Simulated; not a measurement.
# How the magnetic order of Au/1 ML Cr on Au(001), 2 substrate layers melts

Au/1 ML Cr on Au(001), 2 substrate layers as a slab 6 Å thick, with a = 5.756 Å and b = 4.070 Å in the plane at 45.0°. Classical Heisenberg spins (768 of them), simulated by Monte Carlo with exchange couplings computed with PBE.

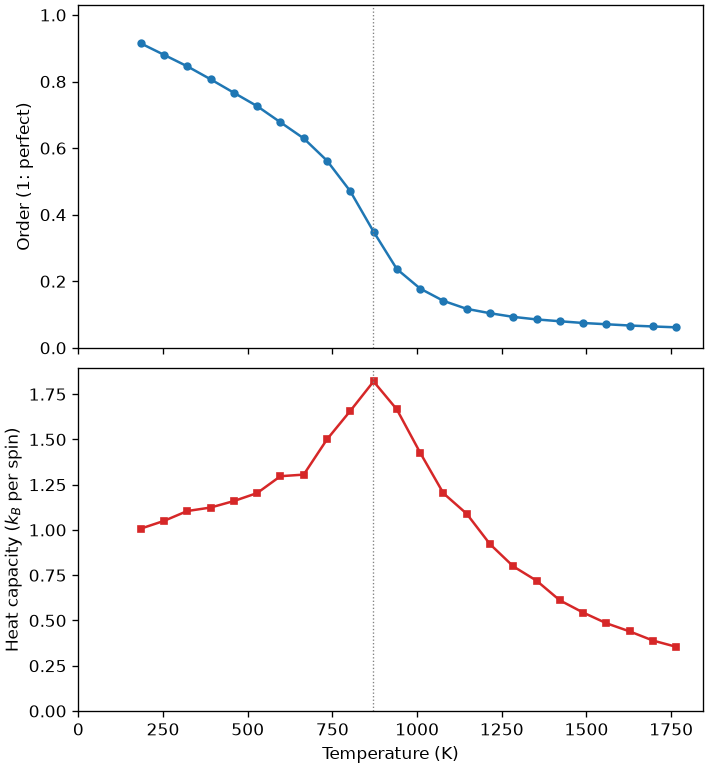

The heat capacity peaks near 869 K, where the antiferromagnetic order breaks down; the grid of temperatures makes this uncertain by some 69 K. Mean-field theory with the same couplings puts the transition at 1579 K, about 80 % higher, because it leaves out the fluctuations of neighbouring spins. Couplings and temperature belong to the order that was computed; the real material may order differently. Above the peak a little order remains because the simulated piece of crystal is finite, and the scatter of the points is statistical. Towards low temperature the heat capacity tends to one k_B per spin, not to zero: the spins are classical vectors. An easy axis is included, which keeps the order of thin layers alive above zero temperature.

This is a model film: the layers stand at the distances of touching spheres on the lattice of the substrate and weren't relaxed.

Measured cost: 16 min on 4 threads of Arm Neoverse N1, shared host (SCF, exchange couplings and bands, from a saved state, PBE, spin-polarised, CrAu3, 8 atoms, k-mesh 6×12×1, cutoff 420 eV). The earlier runs whose files it reads are not counted.
